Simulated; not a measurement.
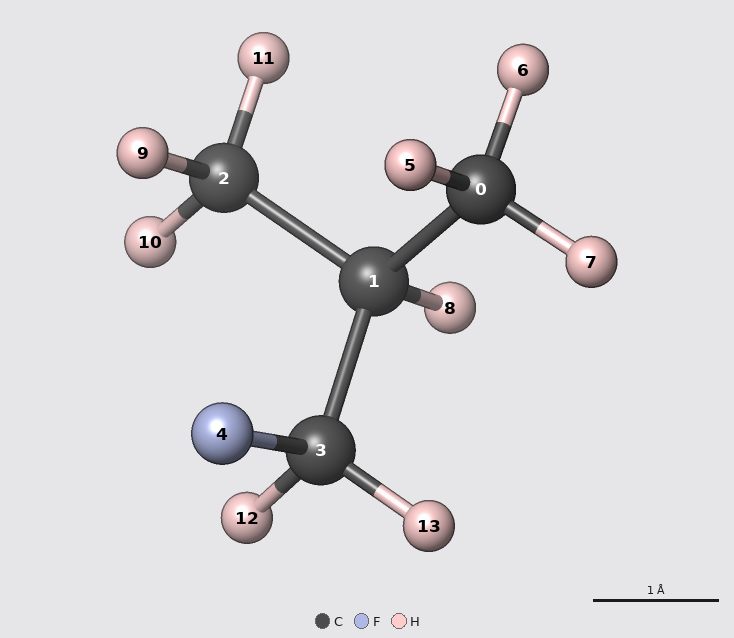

The structure as it stands in the input. Atoms are numbered from 0, in the order of the input.

Input file:

```yaml
crystal:
  periodic: [false, false, false]
  atoms:
    - {symbol: C, position_ang: [-0.971910, 0.857219, 0.660846]}
    - {symbol: C, position_ang: [-0.158948, -0.337151, 0.181796]}
    - {symbol: C, position_ang: [1.296631, -0.236729, 0.615531]}
    - {symbol: C, position_ang: [-0.274279, -0.514412, -1.316460]}
    - {symbol: F, position_ang: [0.244109, 0.585881, -1.984228]}
    - {symbol: H, position_ang: [-0.592648, 1.782100, 0.220298]}
    - {symbol: H, position_ang: [-0.915929, 0.955081, 1.747268]}
    - {symbol: H, position_ang: [-2.025251, 0.760786, 0.384911]}
    - {symbol: H, position_ang: [-0.590505, -1.249921, 0.614722]}
    - {symbol: H, position_ang: [1.770145, 0.642178, 0.172098]}
    - {symbol: H, position_ang: [1.867341, -1.116954, 0.308194]}
    - {symbol: H, position_ang: [1.373515, -0.147715, 1.701432]}
    - {symbol: H, position_ang: [0.285334, -1.392694, -1.654569]}
    - {symbol: H, position_ang: [-1.320502, -0.616768, -1.622739]}
basis:
  gaussian: {orbitals: def2-SVP}
hamiltonian: {xc: {name: revPBE}, dispersion: d3bjatm}
md: {timestep: 1 fs, n_steps: 50, ensemble: nvt_nose_hoover, temperature: 500, initial_velocities: maxwell_boltzmann, seed: 270}
```

Command:

```sh
dft run in.yaml --threads 4 --pin off --events-out ev --progress --plain --max-ram 10444MiB
```

What the program printed (its end):

```
mean field -7003.90474092 eV, -257.3887518116 hartree, gradient 2.9e-5 eV, S^2 0.000000; 1 other end points of the search recorded, 0 dependent functions left out
the calculation of the forces begins
reference -7003.90477968 eV, -257.3887532361 hartree; 21, 21 occupied and 94, 94 virtual orbitals, 1302 factors
md step    50: t =    50.00 fs  T =   237.5 K  F+E_penalty+E_count = -7004.58679694 eV  E_kin = 0.368448 eV  conserved = -7004.26501632 eV  (29 SCF iters, 3 dispersion substeps)
Total energy: -7004.58683571 eV, -257.4138183327 hartree
Atom 0 at    -1.043684     0.823797     0.710405 Å, force    -0.362395     0.644945     0.365094 eV/Å
Atom 1 at    -0.202425    -0.340377     0.206860 Å, force     0.756731    -0.442480     0.654055 eV/Å
Atom 2 at     1.310389    -0.201812     0.507729 Å, force     0.651801    -1.088760     1.988119 eV/Å
Atom 3 at    -0.326230    -0.519314    -1.296815 Å, force     0.897111     0.712972    -1.080379 eV/Å
Atom 4 at     0.348804     0.590653    -1.966203 Å, force    -0.843414    -0.514119     0.492050 eV/Å
Atom 5 at    -0.812248     1.705334     0.080373 Å, force     0.044736     0.147665     0.022534 eV/Å
Atom 6 at    -0.846468     1.152705     1.800448 Å, force    -0.418147    -0.724159    -1.202004 eV/Å
Atom 7 at    -2.119149     0.575088     0.492201 Å, force     0.287125     0.310179     0.576295 eV/Å
Atom 8 at    -0.557914    -1.304674     0.691759 Å, force     0.131558     0.544940    -0.330295 eV/Å
Atom 9 at     1.831811     0.511962    -0.173822 Å, force    -0.225586    -0.153535     0.380208 eV/Å
Atom 10 at     1.763591    -1.246547     0.398815 Å, force    -0.092173     0.961279    -0.178235 eV/Å
Atom 11 at     1.512749     0.038118     1.642972 Å, force    -0.344656    -0.028010    -1.776926 eV/Å
Atom 12 at     0.359091    -1.386450    -1.624235 Å, force    -1.587503     0.351559     0.164477 eV/Å
Atom 13 at    -1.424818    -0.440338    -1.615366 Å, force     1.104811    -0.722475    -0.074993 eV/Å
Dipole moment:    -0.154138    -0.247109     0.195841 e Å
```

The calculation finished and met its thresholds.

Run time: the run behind this (14 atoms in its input) needed 60 s (wall time) on 4 threads of Arm Neoverse V1. The host was shared with other jobs. The program was a development build.
